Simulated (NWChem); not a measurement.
**BCl$_{3}$ (charge +1): single-point calculation**

BCl$_{3}$, charge +1, multiplicity 2, computed with HF/3-21G, UHF (NWChem 7.3.0).

The geometry is that of the parent species in another charge or spin state. The geometry comes from this level: PBE0-D4/def2-TZVP.

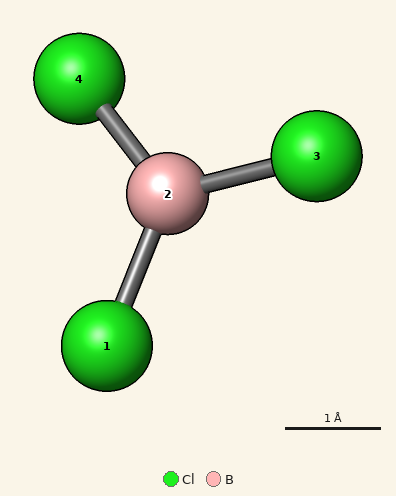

**Figure 1.** The structure as given in the input (ball-and-stick view, seen at a tilt; atoms are numbered from 1 in the order of the input). Bond lengths as drawn: B–Cl 1.74 Å.

## Key numbers

```json
{"quantity": "outcome", "value": "converged"}
{"quantity": "total energy", "value": "−1396.093393 hartree"}
{"quantity": "basis functions", "value": "48"}
{"quantity": "⟨S²⟩", "value": "0.755"}
{"quantity": "SCF solution under orbital rotations", "value": "stable"}
{"quantity": "hardware", "value": "1 thread of Intel Xeon (Granite Rapids), 12 GiB of memory available, shared host"}
{"quantity": "wall time", "value": "8.4 s"}
{"quantity": "peak memory", "value": "0.099 GiB"}
```

## Input
```
echo
start bcl3
title "BCl3"
memory total 2200 mb
charge 1

geometry units angstroms noautosym nocenter noautoz
Cl    -0.257920     0.516440     1.638340
B      0.000000     0.000000    -0.000010
Cl     0.942010    -1.423060    -0.324000
Cl    -0.684100     0.906610    -1.314320
end

basis spherical bse
* library 3-21G
end

scf
doublet
uhf
thresh 1e-08
maxiter 80
noprint "final vectors analysis"
end

task scf energy
```

Launch command:
```bash
nwchem bcl3.nw > bcl3.out
```

## What the program printed
```
============================== echo of input deck ==============================
echo
start bcl3
title "BCl3"
memory total 2200 mb
charge 1

geometry units angstroms noautosym nocenter noautoz
Cl    -0.257920     0.516440     1.638340
B      0.000000     0.000000    -0.000010
Cl     0.942010    -1.423060    -0.324000
Cl    -0.684100     0.906610    -1.314320
end

basis spherical bse
* library 3-21G
end

scf
doublet
uhf
thresh 1e-08
maxiter 80
noprint "final vectors analysis"
end

task scf energy
================================================================================

             Northwest Computational Chemistry Package (NWChem) 7.3.0
             --------------------------------------------------------

           Job information
           ---------------

    nwchem branch   = 7.3.0
    use scalapack   = T
    input           = bcl3.nw
    prefix          = bcl3.
    data base       = ./bcl3.db
    status          = startup
    nproc           =        1

           Memory information
           ------------------

    heap     =     72089600 doubles =      550.0 Mbytes
    stack    =     72089597 doubles =      550.0 Mbytes
    global   =    144179200 doubles =     1100.0 Mbytes (distinct from heap & stack)
    total    =    288358397 doubles =     2200.0 Mbytes
    verify   = yes
    hardfail = no

           Directory information
           ---------------------

  0 permanent = .
  0 scratch   = .

                                NWChem Input Module
                                -------------------

                                       BCl3
                                       ----

 Scaling coordinates for geometry "geometry" by  1.889725989
 (inverse scale =  0.529177249)

                             Geometry "geometry" -> ""
                             -------------------------

 Output coordinates in angstroms (scale by  1.889725989 to convert to a.u.)

  No.       Tag          Charge          X              Y              Z
 ---- ---------------- ---------- -------------- -------------- --------------
    1 Cl                  17.0000    -0.25792000     0.51644000     1.63834000
    2 B                    5.0000     0.00000000     0.00000000    -0.00001000
    3 Cl                  17.0000     0.94201000    -1.42306000    -0.32400000
    4 Cl                  17.0000    -0.68410000     0.90661000    -1.31432000

      Atomic Mass
      -----------

      Cl                34.968850
      B                 11.009310

 Effective nuclear repulsion energy (a.u.)     230.1731784266

            Nuclear Dipole moment (a.u.)
            ----------------------------
        X                 Y               Z
 ---------------- ---------------- ----------------
    -0.0003212534    -0.0003212534     0.0005480205

            XYZ format geometry
            -------------------
     4
 geometry
 Cl                   -0.25792000     0.51644000     1.63834000
 B                     0.00000000     0.00000000    -0.00001000
 Cl                    0.94201000    -1.42306000    -0.32400000
 Cl                   -0.68410000     0.90661000    -1.31432000

 ==============================================================================
                                internuclear distances
 ------------------------------------------------------------------------------
       center one      |      center two      | atomic units |  angstroms
 ------------------------------------------------------------------------------
    2 B                |   1 Cl               |     3.28259  |     1.73707
    3 Cl               |   2 B                |     3.28261  |     1.73708
    4 Cl               |   2 B                |     3.28255  |     1.73705
 ------------------------------------------------------------------------------
                         number of included internuclear distances:          3
 ==============================================================================

 ==============================================================================
                                 internuclear angles
 ------------------------------------------------------------------------------
        center 1       |       center 2       |       center 3       |  degrees
 ------------------------------------------------------------------------------
    1 Cl               |   2 B                |   3 Cl               |   120.00
    1 Cl               |   2 B                |   4 Cl               |   120.00
    3 Cl               |   2 B                |   4 Cl               |   120.00
 ------------------------------------------------------------------------------
                            number of included internuclear angles:          3
 ==============================================================================

 Summary of "ao basis" -> "" (spherical)
 ------------------------------------------------------------------------------
       Tag                 Description            Shells   Functions and Types
 ---------------- ------------------------------  ------  ---------------------
 *                           3-21G                    on all atoms

                      Basis "ao basis" -> "ao basis" (spherical)
                      -----
  [basis functions not shown]

 Summary of "ao basis" -> "ao basis" (spherical)
 ------------------------------------------------------------------------------
       Tag                 Description            Shells   Functions and Types
 ---------------- ------------------------------  ------  ---------------------
 Cl                          3-21G                   7       13   4s3p
 B                           3-21G                   5        9   3s2p

                                 NWChem SCF Module
                                 -----------------

                                       BCl3

  ao basis        = "ao basis"
  functions       =    48
  atoms           =     4
  alpha electrons =    28
  beta  electrons =    27
  charge          =   1.00
  wavefunction    = UHF
  input vectors   = atomic
  output vectors  = ./bcl3.movecs
  use symmetry    = F
  symmetry adapt  = F

 Summary of "ao basis" -> "ao basis" (spherical)
 ------------------------------------------------------------------------------
       Tag                 Description            Shells   Functions and Types
 ---------------- ------------------------------  ------  ---------------------
 Cl                          3-21G                   7       13   4s3p
 B                           3-21G                   5        9   3s2p

 Forming initial guess at       0.0s

      Superposition of Atomic Density Guess
      -------------------------------------

 Sum of atomic energies:       -1396.24897252

 Renormalizing density from      56.00 to     55

      Non-variational initial energy
      ------------------------------

 Total energy =   -1381.732516
 1-e energy   =   -2346.632658
 2-e energy   =     734.726963
 HOMO         =      -0.709688
 LUMO         =      -0.224919

 Starting SCF solution at       0.1s

 ----------------------------------------------
         Quadratically convergent UHF

 Convergence threshold     :          1.000E-08
 Maximum no. of iterations :           80
 Integral*density screening:          1.000E-10
 ----------------------------------------------

              iter       energy          gnorm     gmax       time
             ----- ------------------- --------- --------- --------
                 1    -1395.9664842614  9.15D-01  1.59D-01      0.1
                 2    -1396.0719961867  1.55D-01  4.56D-02      0.2
                 3    -1396.0768317131  1.20D-02  4.80D-03      0.4
                 4    -1396.0768777582  1.37D-04  3.30D-05      0.6
  ga_iter_lsolve: convergence stagnant ... aborting solve
                 5    -1396.0768777586  2.89D-08  1.22D-08      1.4
  ga_iter_lsolve: convergence stagnant ... aborting solve

 Disabled NR: increased maxiter to  90

                 6    -1396.0768777586  7.84D-08  1.32D-08      1.6
                 7    -1396.0768861312  5.18D-03  1.48D-03      2.7
                 8    -1396.0769095731  7.76D-03  2.54D-03      2.8
                 9    -1396.0779889585  7.34D-02  1.96D-02      3.2
                10    -1396.0780408216  8.18D-02  2.28D-02      3.7
                11    -1396.0814954367  7.77D-02  3.15D-02      3.9
                12    -1396.0863452362  6.38D-02  2.66D-02      4.0
                13    -1396.0896293766  5.19D-02  1.34D-02      4.1
                14    -1396.0916165532  5.13D-02  1.90D-02      4.2
                15    -1396.0925377530  3.36D-02  1.41D-02      4.4
                16    -1396.0931882810  2.12D-02  5.18D-03      4.5
                17    -1396.0933398313  1.17D-02  2.52D-03      4.6
                18    -1396.0933839104  4.41D-03  1.08D-03      4.7
                19    -1396.0933908662  2.14D-03  4.16D-04      4.8
                20    -1396.0933923014  9.60D-04  2.34D-04      4.9
                21    -1396.0933926506  5.48D-04  9.95D-05      5.0
                22    -1396.0933927344  2.58D-04  7.42D-05      5.1
                23    -1396.0933927748  2.02D-04  4.50D-05      5.2
                24    -1396.0933928007  1.88D-04  3.66D-05      5.4
                25    -1396.0933928153  1.16D-04  3.05D-05      5.5
                26    -1396.0933928243  1.12D-04  2.45D-05      5.6
                27    -1396.0933928326  1.35D-04  2.86D-05      5.7
                28    -1396.0933928418  1.20D-04  2.15D-05      5.8
                29    -1396.0933928454  6.03D-05  9.43D-06      5.9
                30    -1396.0933928460  2.11D-05  5.01D-06      6.0
                31    -1396.0933928462  8.12D-06  1.88D-06      6.1
                32    -1396.0933928462  5.34D-06  9.01D-07      6.2
                33    -1396.0933928462  3.02D-06  4.76D-07      6.3
                34    -1396.0933928462  2.04D-06  3.35D-07      6.4
                35    -1396.0933928462  1.33D-06  2.34D-07      6.5
                36    -1396.0933928462  5.47D-07  1.25D-07      6.6
                37    -1396.0933928462  4.88D-07  7.33D-08      6.8
                38    -1396.0933928462  2.04D-07  5.33D-08      6.9
                39    -1396.0933928462  1.57D-07  4.93D-08      7.0
                40    -1396.0933928462  2.37D-07  3.76D-08      7.1
                41    -1396.0933928462  2.11D-07  4.00D-08      7.3
                42    -1396.0933928462  1.54D-07  2.71D-08      7.4
                43    -1396.0933928462  4.02D-08  1.41D-08      7.5
                44    -1396.0933928462  1.92D-08  2.99D-09      7.6
                45    -1396.0933928462  4.27D-09  1.11D-09      7.7

       Final UHF  results
       ------------------

         Total SCF energy =  -1396.093392846211
      One electron energy =  -2374.093269855575
      Two electron energy =    747.826698582809
 Nuclear repulsion energy =    230.173178426555

                       Sz =      0.5000
                 Sz(Sz+1) =      0.7500
                      S^2 =      0.7548

        Time for solution =      7.6s

          Final alpha eigenvalues
          -----------------------

              1
    1 -104.5339
    2 -104.3620
    3 -104.3617
    4  -10.9287
    5  -10.7581
    6  -10.7572
    7   -8.4077
    8   -8.3863
    9   -8.3822
   10   -8.2211
   11   -8.2210
   12   -8.2165
   13   -8.2163
   14   -8.2159
   15   -8.2159
   16   -8.0042
   17   -1.5566
   18   -1.3998
   19   -1.3609
   20   -0.9960
   21   -0.9418
   22   -0.8784
   23   -0.8678
   24   -0.7975
   25   -0.7469
   26   -0.7263
   27   -0.6923
   28   -0.6882
   29   -0.1689
   30   -0.0586
   31    0.0461
   32    0.0574
   33    0.3333
   34    0.3351
   35    0.3651
   36    0.4207
   37    0.4688
   38    0.4877

          Final beta eigenvalues
          ----------------------

              1
    1 -104.5216
    2 -104.3610
    3 -104.3607
    4  -10.9161
    5  -10.7571
    6  -10.7562
    7   -8.3789
    8   -8.3749
    9   -8.3563
   10   -8.2186
   11   -8.2185
   12   -8.2153
   13   -8.2152
   14   -8.2141
   15   -8.2140
   16   -8.0063
   17   -1.4641
   18   -1.3788
   19   -1.3527
   20   -0.9693
   21   -0.8609
   22   -0.8493
   23   -0.8188
   24   -0.7404
   25   -0.7051
   26   -0.6895
   27   -0.6849
   28   -0.3884
   29   -0.1709
   30   -0.0475
   31    0.0598
   32    0.0635
   33    0.3436
   34    0.3451
   35    0.3643
   36    0.4245
   37    0.4797
   38    0.5229

 center of mass
 --------------
 x =  -0.00000570 y =  -0.00000570 z =   0.00000961

 moments of inertia (a.u.)
 ------------------
         952.844276957268         261.483983075128         -21.398056559806
         261.483983075128         741.572376924638         -14.435678812327
         -21.398056559806         -14.435678812327         566.393898228185

  Mulliken analysis of the total density
  --------------------------------------

    Atom       Charge   Shell Charges
 -----------   ------   -------------------------------------------------------
    1 Cl  17    16.86   2.00  1.96  5.90  1.15  3.04  0.89  1.92
    2 B    5     4.88   1.99  0.47  1.29  0.45  0.68
    3 Cl  17    16.40   2.00  1.96  5.90  1.23  2.96  0.80  1.55
    4 Cl  17    16.86   2.00  1.96  5.90  1.15  3.04  0.89  1.92

  Mulliken analysis of the alpha density
  --------------------------------------

    Atom       Charge   Shell Charges
 -----------   ------   -------------------------------------------------------
    1 Cl  17     8.47   1.00  0.98  2.95  0.58  1.54  0.44  0.97
    2 B    5     2.37   0.99  0.23  0.62  0.21  0.31
    3 Cl  17     8.69   1.00  0.98  2.96  0.62  1.79  0.41  0.93
    4 Cl  17     8.47   1.00  0.98  2.95  0.58  1.54  0.44  0.97

   Mulliken analysis of the beta density
   -------------------------------------

    Atom       Charge   Shell Charges
 -----------   ------   -------------------------------------------------------
    1 Cl  17     8.39   1.00  0.98  2.95  0.58  1.49  0.45  0.95
    2 B    5     2.51   0.99  0.24  0.66  0.24  0.37
    3 Cl  17     7.71   1.00  0.98  2.94  0.61  1.16  0.39  0.63
    4 Cl  17     8.39   1.00  0.98  2.95  0.58  1.49  0.45  0.95

   Mulliken analysis of the spin density
   -------------------------------------

    Atom       Charge   Shell Charges
 -----------   ------   -------------------------------------------------------
    1 Cl  17     0.07  -0.00 -0.00  0.00  0.00  0.05 -0.00  0.02
    2 B    5    -0.13  -0.00 -0.01 -0.04 -0.02 -0.06
    3 Cl  17     0.98   0.00  0.00  0.02  0.01  0.63  0.03  0.30
    4 Cl  17     0.07  -0.00 -0.00  0.00  0.00  0.05 -0.00  0.02

       Multipole analysis of the density wrt the origin
       ------------------------------------------------

     L   x y z        total         alpha         beta         nuclear
     -   - - -        -----         -----         ----         -------
     0   0 0 0      1.000000    -28.000000    -27.000000     56.000000

     1   1 0 0      0.911791     -0.317617      1.229730     -0.000321
     1   0 1 0     -1.377411      0.480215     -1.857305     -0.000321
     1   0 0 1     -0.313642      0.108984     -0.423175      0.000548

     2   2 0 0    -28.684167    -59.414135    -55.590771     86.320739
     2   1 1 0     -2.795286     64.619224     59.705132   -127.119643
     2   1 0 1     -0.393280     -5.011136     -5.784745     10.402600
     2   0 2 0    -26.343799   -111.661138   -103.712592    189.029931
     2   0 1 1      0.734608     -3.825714     -2.457539      7.017861
     2   0 0 2    -28.695999   -153.071844   -149.816569    274.192415

 Task  times  cpu:        7.6s     wall:        7.6s
 Total times  cpu:        7.7s     wall:        7.7s
```
